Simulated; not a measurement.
## Nudged elastic band of C2H6BSb (part 1 of 2)

- system: C2H6BSb, SMILES C=C[BH][SbH2]
- method: RKS PBE0/def2-SVP

The run did not end well. It belongs to a series of runs on one base structure; here: band between the two ends.

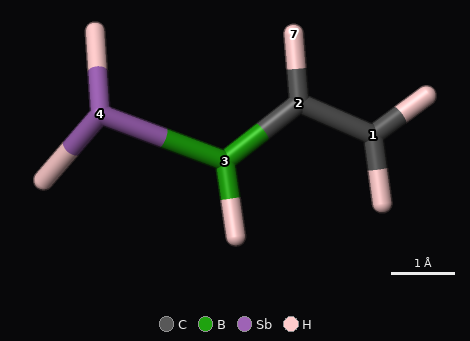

Fig. 1: The input geometry (stick view, seen at a tilt; atoms are numbered from 1 in the order of the input). Sticks mark near contacts.

Outcome

```csv
quantity,value
outcome,not converged
"highest image above the start (band not converged)",1.728 eV
"highest image above the end",1.728 eV
hardware,"2 threads of Intel Xeon (Sapphire Rapids), 16 GiB of memory available, shared host"
wall time,22 min (CPU time 42 min)
peak memory,0.24 GiB
```

The run did not converge: “NEB band did not converge after 57 iterations: max|band force component| = 2.44e-1 eV/Å (threshold 5.0e-2); raise `neb.max_iterations` in a new run, which can start from the last band evaluated (`neb.initial_path`, with `crystal.atoms` and `neb.final_atoms` set to its first and last images), add images, or start from endpoints closer to local minima …” Its last values aren't those of a finished run.

Input
```yaml
crystal:
  periodic: [false, false, false]
  atoms:
    - { symbol: C, position_ang: [-1.319077, 1.542229, 0.186853] }
    - { symbol: C, position_ang: [-0.49578, 0.54124, 0.555773] }
    - { symbol: B, position_ang: [0.566202, -0.000357, -0.420598] }
    - { symbol: Sb, position_ang: [1.979082, -1.650185, 0.08781] }
    - { symbol: H, position_ang: [-1.226648, 2.011819, -0.798722] }
    - { symbol: H, position_ang: [-2.113846, 1.926533, 0.837426] }
    - { symbol: H, position_ang: [-0.639312, 0.108056, 1.553864] }
    - { symbol: H, position_ang: [0.716497, 0.553712, -1.487349] }
    - { symbol: H, position_ang: [1.794412, -2.462315, -1.406282] }
    - { symbol: H, position_ang: [0.821571, -2.621932, 0.894025] }
basis:
  gaussian: { orbitals: def2-SVP }
hamiltonian:
  xc: pbe0
neb:
  order_check: false
  images: 9
  f_tol: 0.05
  max_iterations: 57
  final_atoms:
    - { symbol: C, position_ang: [-1.31908238, 1.54235282, 0.18756556] }
    - { symbol: C, position_ang: [-0.49490902, 0.54158962, 0.55528567] }
    - { symbol: B, position_ang: [0.56623546, -0.00012816, -0.42207213] }
    - { symbol: Sb, position_ang: [1.97892804, -1.64983572, 0.08783728] }
    - { symbol: H, position_ang: [-2.11149774, 1.92781858, 0.84029035] }
    - { symbol: H, position_ang: [-1.22951087, 2.01067647, -0.79885419] }
    - { symbol: H, position_ang: [-0.6384956, 0.10703296, 1.5527877] }
    - { symbol: H, position_ang: [0.71576272, 0.55319166, -1.48942601] }
    - { symbol: H, position_ang: [1.79500126, -2.46372194, -1.40518044] }
    - { symbol: H, position_ang: [0.82066912, -2.62017627, 0.89456622] }
  initial_path:
    images:
      - { positions_ang: [[-1.319077, 1.542229, 0.186853], [-0.49578, 0.54124, 0.555773], [0.566202, -0.000357, -0.420598], [1.979082, -1.650185, 0.08781], [-1.226648, 2.011819, -0.798722], [-2.113846, 1.926533, 0.837426], [-0.639312, 0.108056, 1.553864], [0.716497, 0.553712, -1.487349], [1.794412, -2.462315, -1.406282], [0.821571, -2.621932, 0.894025]] }
      - { positions_ang: [[-1.31618278, 1.53708979, 0.18927418], [-0.50804441, 0.54661488, 0.56158666], [0.55124179, -0.00959147, -0.41354249], [1.96364414, -1.66038279, 0.1424522], [-1.44466547, 1.88475024, -0.69520372], [-1.89514244, 2.06275769, 0.73415699], [-0.63560649, 0.12290034, 1.56339135], [0.71077497, 0.51637545, -1.48484542], [1.9029587, -2.38446697, -1.37366427], [0.75412299, -2.66724717, 0.77919452]] }
      - { positions_ang: [[-1.31328856, 1.53195059, 0.19169535], [-0.52030882, 0.55198977, 0.56740033], [0.53628158, -0.01882594, -0.40648699], [1.94820628, -1.67058058, 0.19709439], [-1.66268294, 1.75768148, -0.59168545], [-1.67643888, 2.19898239, 0.63088798], [-0.63190098, 0.13774468, 1.57291871], [0.70505295, 0.47903891, -1.48234183], [2.0115054, -2.30661893, -1.34104654], [0.68667497, -2.71256235, 0.66436405]] }
      - { positions_ang: [[-1.31039434, 1.52681138, 0.19411653], [-0.53257323, 0.55736465, 0.57321399], [0.52132137, -0.02806041, -0.39943148], [1.93276842, -1.68077838, 0.25173659], [-1.88070041, 1.63061272, -0.48816717], [-1.45773533, 2.33520708, 0.52761897], [-0.62819548, 0.15258901, 1.58244606], [0.69933092, 0.44170236, -1.47983825], [2.1200521, -2.2287709, -1.30842881], [0.61922696, -2.75787752, 0.54953357]] }
      - { positions_ang: [[-1.30750012, 1.52167217, 0.19653771], [-0.54483764, 0.56273953, 0.57902765], [0.50636117, -0.03729488, -0.39237598], [1.91733056, -1.69097617, 0.30637879], [-2.09871787, 1.50354397, -0.3846489], [-1.23903177, 2.47143178, 0.42434996], [-0.62448997, 0.16743335, 1.59197341], [0.6936089, 0.40436582, -1.47733466], [2.2285988, -2.15092287, -1.27581108], [0.55177895, -2.8031927, 0.4347031]] }
      - { positions_ang: [[-1.30460591, 1.51653296, 0.19895889], [-0.55710205, 0.56811442, 0.58484132], [0.49140096, -0.04652935, -0.38532047], [1.90189271, -1.70117396, 0.36102098], [-2.31673534, 1.37647521, -0.28113062], [-1.02032821, 2.60765647, 0.32108096], [-0.62078446, 0.18227769, 1.60150077], [0.68788687, 0.36702927, -1.47483108], [2.3371455, -2.07307484, -1.24319336], [0.48433093, -2.84850787, 0.31987262]] }
      - { positions_ang: [[-1.3075012, 1.52169693, 0.19668022], [-0.54466344, 0.56280946, 0.57893019], [0.50636786, -0.03724911, -0.3926708], [1.91729977, -1.69090631, 0.30638424], [-2.27568782, 1.48674388, -0.05684643], [-1.06216474, 2.48826047, 0.09709393], [-0.62432669, 0.16722874, 1.59175815], [0.69346204, 0.40426175, -1.47775007], [2.22871665, -2.15120426, -1.27559077], [0.55159857, -2.80284155, 0.43481134]] }
      - { positions_ang: [[-1.3103965, 1.5268609, 0.19440156], [-0.53222484, 0.5575045, 0.57301906], [0.52133476, -0.02796888, -0.40002113], [1.93270684, -1.68063866, 0.2517475], [-2.2346403, 1.59701256, 0.16743777], [-1.10400127, 2.36886447, -0.1268931], [-0.62786892, 0.1521798, 1.58201554], [0.69903721, 0.44149422, -1.48066905], [2.1202878, -2.22933368, -1.30798819], [0.61886621, -2.75717523, 0.54975006]] }
      - { positions_ang: [[-1.31329179, 1.53202487, 0.19212289], [-0.51978623, 0.55219954, 0.56710793], [0.53630166, -0.01868864, -0.40737146], [1.94811391, -1.67037102, 0.19711076], [-2.19359278, 1.70728123, 0.39172196], [-1.1458378, 2.24946847, -0.35088013], [-0.63141114, 0.13713085, 1.57227292], [0.70461238, 0.4787267, -1.48358804], [2.01185896, -2.3074631, -1.3403856], [0.68613384, -2.71150891, 0.66468878]] }
      - { positions_ang: [[-1.31618709, 1.53718885, 0.18984423], [-0.50734763, 0.54689458, 0.5611968], [0.55126856, -0.0094084, -0.4147218], [1.96352098, -1.66010337, 0.14247402], [-2.15254526, 1.81754991, 0.61600615], [-1.18767433, 2.13007247, -0.57486716], [-0.63495337, 0.12208191, 1.56253031], [0.71018755, 0.51595918, -1.48650703], [1.90343011, -2.38559252, -1.37278302], [0.75340148, -2.66584259, 0.7796275]] }
      - { positions_ang: [[-1.31908238, 1.54235282, 0.18756556], [-0.49490902, 0.54158962, 0.55528567], [0.56623546, -0.00012816, -0.42207213], [1.97892804, -1.64983572, 0.08783728], [-2.11149774, 1.92781858, 0.84029035], [-1.22951087, 2.01067647, -0.79885419], [-0.6384956, 0.10703296, 1.5527877], [0.71576272, 0.55319166, -1.48942601], [1.79500126, -2.46372194, -1.40518044], [0.82066912, -2.62017627, 0.89456622]] }
```

Run as:
```bash
dft run input.yaml --threads 2 --pin off --max-ram 3072MiB --backend cpu --events-out ev --progress --plain --runs-dir out
```

Log
```
Engine: dft, x86_64-unknown-linux-gnu
Functional definition: PBE0
  parameter a = 0.25
  parameter kappa = 0.804
  parameter beta = 0.06672455060314922
  exchange = (1 - a)*pbe_x(kappa = kappa, mu = beta*pi^2/3) + a*exact_x
  correlation = pbe_c(beta = beta)
1193 factors; integrals over basis functions are off by at most 3.0e-4 eV
mean field evaluation 1: about -9373.4540 eV, gradient 4.1e1 eV
mean field evaluation 2: about -9370.9308 eV, gradient 4.9e1 eV
mean field evaluation 4: about -9378.4545 eV, gradient 2.5e0 eV
mean field evaluation 8: about -9378.5069 eV, gradient 5.5e-2 eV
mean field evaluation 16: about -9378.5069 eV, gradient 6.8e-5 eV
mean field -9378.50690413 eV, -344.6537717465 hartree, gradient 6.8e-5 eV, S^2 0.000000; 0 other end points of the search recorded, 0 dependent functions left out
the calculation of the forces begins
reference -9378.50693275 eV, -344.6537727983 hartree; 23, 23 occupied and 75, 75 virtual orbitals, 1193 factors
1193 factors; integrals over basis functions are off by at most 8.7e-4 eV
mean field evaluation 32: about -9378.5069 eV, gradient 6.8e-5 eV
mean field -9378.50688179 eV, -344.6537709257 hartree, gradient 6.8e-5 eV, S^2 0.000000; 0 other end points of the search recorded, 0 dependent functions left out
[... from here on the field's lines of each further geometry are left out, up to the last ...]
NEB iter   1: max|band force component| = 1.273e1 eV/Å  barrier→ = 4.3149 eV  barrier← = 4.3148 eV  Δτ_max = 0.2000 Å  (340 SCF iters)
NEB iter   2: max|band force component| = 5.047e0 eV/Å  barrier→ = 3.0418 eV  barrier← = 3.0418 eV  Δτ_max = 0.1966 Å  (292 SCF iters)
NEB iter   3: max|band force component| = 2.319e0 eV/Å  barrier→ = 2.4591 eV  barrier← = 2.4591 eV  Δτ_max = 0.2000 Å  (288 SCF iters)
NEB iter   4: max|band force component| = 1.497e0 eV/Å  barrier→ = 2.6844 eV  barrier← = 2.6844 eV  Δτ_max = 0.1135 Å  (286 SCF iters)
NEB iter   5: max|band force component| = 9.548e-1 eV/Å  barrier→ = 2.5617 eV  barrier← = 2.5616 eV  Δτ_max = 0.2000 Å  (284 SCF iters)
NEB iter   6: max|band force component| = 1.073e0 eV/Å  barrier→ = 2.2584 eV  barrier← = 2.2584 eV  Δτ_max = 0.1016 Å  (281 SCF iters)
NEB iter   7: max|band force component| = 1.134e0 eV/Å  barrier→ = 2.1364 eV  barrier← = 2.1363 eV  Δτ_max = 0.1006 Å  (274 SCF iters)
NEB iter   8: max|band force component| = 1.108e0 eV/Å  barrier→ = 2.1144 eV  barrier← = 2.1144 eV  Δτ_max = 0.0999 Å  (280 SCF iters)
NEB iter   9: max|band force component| = 7.760e-1 eV/Å  barrier→ = 2.0320 eV  barrier← = 2.0319 eV  CI = image 6  Δτ_max = 0.1878 Å  (278 SCF iters)
NEB iter  10: max|band force component| = 4.017e-1 eV/Å  barrier→ = 2.1652 eV  barrier← = 2.1652 eV  CI = image 6  Δτ_max = 0.0964 Å  (276 SCF iters)
NEB iter  11: max|band force component| = 1.509e-1 eV/Å  barrier→ = 2.1450 eV  barrier← = 2.1450 eV  CI = image 6  Δτ_max = 0.0644 Å  (288 SCF iters)
NEB iter  12: max|band force component| = 1.477e-1 eV/Å  barrier→ = 2.1376 eV  barrier← = 2.1376 eV  CI = image 6  Δτ_max = 0.0990 Å  (281 SCF iters)
NEB iter  13: max|band force component| = 1.510e-1 eV/Å  barrier→ = 2.1269 eV  barrier← = 2.1269 eV  CI = image 6  Δτ_max = 0.0494 Å  (281 SCF iters)
NEB iter  14: max|band force component| = 1.197e-1 eV/Å  barrier→ = 2.1205 eV  barrier← = 2.1205 eV  CI = image 6  Δτ_max = 0.0495 Å  (273 SCF iters)
NEB iter  15: max|band force component| = 1.113e-1 eV/Å  barrier→ = 2.1156 eV  barrier← = 2.1156 eV  CI = image 6  Δτ_max = 0.0494 Å  (270 SCF iters)
NEB iter  16: max|band force component| = 1.367e-1 eV/Å  barrier→ = 2.1092 eV  barrier← = 2.1092 eV  CI = image 6  Δτ_max = 0.0495 Å  (269 SCF iters)
NEB iter  17: max|band force component| = 1.572e-1 eV/Å  barrier→ = 2.1043 eV  barrier← = 2.1042 eV  CI = image 6  Δτ_max = 0.0494 Å  (276 SCF iters)
NEB iter  18: max|band force component| = 1.848e-1 eV/Å  barrier→ = 2.0977 eV  barrier← = 2.0977 eV  CI = image 6  Δτ_max = 0.0495 Å  (268 SCF iters)
NEB iter  19: max|band force component| = 2.006e-1 eV/Å  barrier→ = 2.0920 eV  barrier← = 2.0920 eV  CI = image 6  Δτ_max = 0.0494 Å  (269 SCF iters)
NEB iter  20: max|band force component| = 2.181e-1 eV/Å  barrier→ = 2.0853 eV  barrier← = 2.0853 eV  CI = image 6  Δτ_max = 0.0494 Å  (263 SCF iters)
NEB iter  21: max|band force component| = 2.365e-1 eV/Å  barrier→ = 2.0784 eV  barrier← = 2.0784 eV  CI = image 6  Δτ_max = 0.0494 Å  (263 SCF iters)
NEB iter  22: max|band force component| = 2.591e-1 eV/Å  barrier→ = 2.0702 eV  barrier← = 2.0702 eV  CI = image 6  Δτ_max = 0.0987 Å  (260 SCF iters)
NEB iter  23: max|band force component| = 3.083e-1 eV/Å  barrier→ = 2.0545 eV  barrier← = 2.0545 eV  CI = image 6  Δτ_max = 0.1116 Å  (269 SCF iters)
NEB iter  24: max|band force component| = 3.937e-1 eV/Å  barrier→ = 2.0296 eV  barrier← = 2.0296 eV  CI = image 6  Δτ_max = 0.1833 Å  (278 SCF iters)
NEB iter  25: max|band force component| = 5.156e-1 eV/Å  barrier→ = 1.9939 eV  barrier← = 1.9939 eV  CI = image 6  Δτ_max = 0.1537 Å  (275 SCF iters)
NEB iter  26: max|band force component| = 7.498e-1 eV/Å  barrier→ = 1.9286 eV  barrier← = 1.9285 eV  CI = image 6  Δτ_max = 0.1777 Å  (277 SCF iters)
NEB iter  27: max|band force component| = 1.106e0 eV/Å  barrier→ = 1.7763 eV  barrier← = 1.7763 eV  CI = image 6  Δτ_max = 0.1452 Å  (274 SCF iters)
NEB iter  28: max|band force component| = 1.366e0 eV/Å  barrier→ = 1.5891 eV  barrier← = 1.5891 eV  CI = image 6  Δτ_max = 0.1413 Å  (275 SCF iters)
NEB iter  29: max|band force component| = 1.567e0 eV/Å  barrier→ = 1.4764 eV  barrier← = 1.4764 eV  CI = image 6  Δτ_max = 0.0707 Å  (267 SCF iters)
NEB iter  30: max|band force component| = 1.594e0 eV/Å  barrier→ = 1.5076 eV  barrier← = 1.5076 eV  CI = image 6  Δτ_max = 0.1391 Å  (268 SCF iters)
NEB iter  31: max|band force component| = 1.469e0 eV/Å  barrier→ = 1.5483 eV  barrier← = 1.5483 eV  CI = image 6  Δτ_max = 0.1408 Å  (258 SCF iters)
NEB iter  32: max|band force component| = 1.367e0 eV/Å  barrier→ = 1.5791 eV  barrier← = 1.5791 eV  CI = image 6  Δτ_max = 0.2000 Å  (273 SCF iters)
NEB iter  33: max|band force component| = 1.249e0 eV/Å  barrier→ = 1.5531 eV  barrier← = 1.5530 eV  CI = image 5  Δτ_max = 0.2000 Å  (271 SCF iters)
NEB iter  34: max|band force component| = 2.210e0 eV/Å  barrier→ = 1.8067 eV  barrier← = 1.8066 eV  CI = image 5  Δτ_max = 0.1003 Å  (270 SCF iters)
NEB iter  35: max|band force component| = 1.304e0 eV/Å  barrier→ = 1.8594 eV  barrier← = 1.8594 eV  CI = image 5  Δτ_max = 0.1005 Å  (270 SCF iters)
NEB iter  36: max|band force component| = 7.184e-1 eV/Å  barrier→ = 1.8302 eV  barrier← = 1.8302 eV  CI = image 5  Δτ_max = 0.1011 Å  (272 SCF iters)
NEB iter  37: max|band force component| = 4.906e-1 eV/Å  barrier→ = 1.7894 eV  barrier← = 1.7894 eV  CI = image 5  Δτ_max = 0.0998 Å  (274 SCF iters)
NEB iter  38: max|band force component| = 6.437e-1 eV/Å  barrier→ = 1.7628 eV  barrier← = 1.7628 eV  CI = image 5  Δτ_max = 0.0500 Å  (274 SCF iters)
NEB iter  39: max|band force component| = 5.956e-1 eV/Å  barrier→ = 1.7494 eV  barrier← = 1.7493 eV  CI = image 5  Δτ_max = 0.0500 Å  (269 SCF iters)
NEB iter  40: max|band force component| = 8.371e-1 eV/Å  barrier→ = 1.7401 eV  barrier← = 1.7400 eV  CI = image 5  Δτ_max = 0.0250 Å  (264 SCF iters)
NEB iter  41: max|band force component| = 6.230e-1 eV/Å  barrier→ = 1.7362 eV  barrier← = 1.7362 eV  CI = image 5  Δτ_max = 0.0250 Å  (253 SCF iters)
NEB iter  42: max|band force component| = 3.228e-1 eV/Å  barrier→ = 1.7331 eV  barrier← = 1.7331 eV  CI = image 5  Δτ_max = 0.0251 Å  (259 SCF iters)
NEB iter  43: max|band force component| = 2.492e-1 eV/Å  barrier→ = 1.7310 eV  barrier← = 1.7309 eV  CI = image 5  Δτ_max = 0.0512 Å  (254 SCF iters)
NEB iter  44: max|band force component| = 8.976e-1 eV/Å  barrier→ = 1.7337 eV  barrier← = 1.7337 eV  CI = image 7  Δτ_max = 0.0250 Å  (265 SCF iters)
NEB iter  45: max|band force component| = 9.863e-1 eV/Å  barrier→ = 1.7600 eV  barrier← = 1.7600 eV  CI = image 7  Δτ_max = 0.0501 Å  (253 SCF iters)
NEB iter  46: max|band force component| = 1.040e0 eV/Å  barrier→ = 1.7907 eV  barrier← = 1.7907 eV  CI = image 7  Δτ_max = 0.0501 Å  (254 SCF iters)
NEB iter  47: max|band force component| = 1.164e0 eV/Å  barrier→ = 1.7995 eV  barrier← = 1.7995 eV  CI = image 7  Δτ_max = 0.1002 Å  (259 SCF iters)
NEB iter  48: max|band force component| = 1.086e0 eV/Å  barrier→ = 1.7723 eV  barrier← = 1.7722 eV  CI = image 7  Δτ_max = 0.1987 Å  (265 SCF iters)
NEB iter  49: max|band force component| = 8.823e-1 eV/Å  barrier→ = 1.7493 eV  barrier← = 1.7493 eV  CI = image 7  Δτ_max = 0.2000 Å  (278 SCF iters)
NEB iter  50: max|band force component| = 5.776e-1 eV/Å  barrier→ = 1.7453 eV  barrier← = 1.7453 eV  CI = image 7  Δτ_max = 0.2000 Å  (262 SCF iters)
NEB iter  51: max|band force component| = 5.681e-1 eV/Å  barrier→ = 1.7415 eV  barrier← = 1.7415 eV  CI = image 7  Δτ_max = 0.1982 Å  (281 SCF iters)
NEB iter  52: max|band force component| = 6.843e-1 eV/Å  barrier→ = 1.7378 eV  barrier← = 1.7378 eV  CI = image 7  Δτ_max = 0.1002 Å  (270 SCF iters)
NEB iter  53: max|band force component| = 5.312e-1 eV/Å  barrier→ = 1.7360 eV  barrier← = 1.7360 eV  CI = image 7  Δτ_max = 0.1001 Å  (254 SCF iters)
NEB iter  54: max|band force component| = 4.209e-1 eV/Å  barrier→ = 1.7342 eV  barrier← = 1.7341 eV  CI = image 7  Δτ_max = 0.0586 Å  (259 SCF iters)
NEB iter  55: max|band force component| = 2.804e-1 eV/Å  barrier→ = 1.7324 eV  barrier← = 1.7324 eV  CI = image 7  Δτ_max = 0.0724 Å  (273 SCF iters)
NEB iter  56: max|band force component| = 1.722e-1 eV/Å  barrier→ = 1.7306 eV  barrier← = 1.7306 eV  CI = image 7  Δτ_max = 0.1001 Å  (263 SCF iters)
the calculation of the forces begins
reference -9377.94973875 eV, -344.6332962964 hartree; 23, 23 occupied and 75, 75 virtual orbitals, 1193 factors
these checks for a lower state are left out or cut short: starts, cluster_reference, orbital_swaps, neighbouring_geometries, increment
1193 factors; integrals over basis functions are off by at most 7.0e-4 eV
mean field -9378.43930833 eV, -344.6512876468 hartree, gradient 1.4e-5 eV, S^2 0.000000; 0 other end points of the search recorded, 0 dependent functions left out
the calculation of the forces begins
reference -9378.43933738 eV, -344.6512887144 hartree; 23, 23 occupied and 75, 75 virtual orbitals, 1193 factors
NEB iter  57: max|band force component| = 2.439e-1 eV/Å  barrier→ = 1.7284 eV  barrier← = 1.7283 eV  CI = image 7  Δτ_max = 0.0501 Å  (269 SCF iters)
```
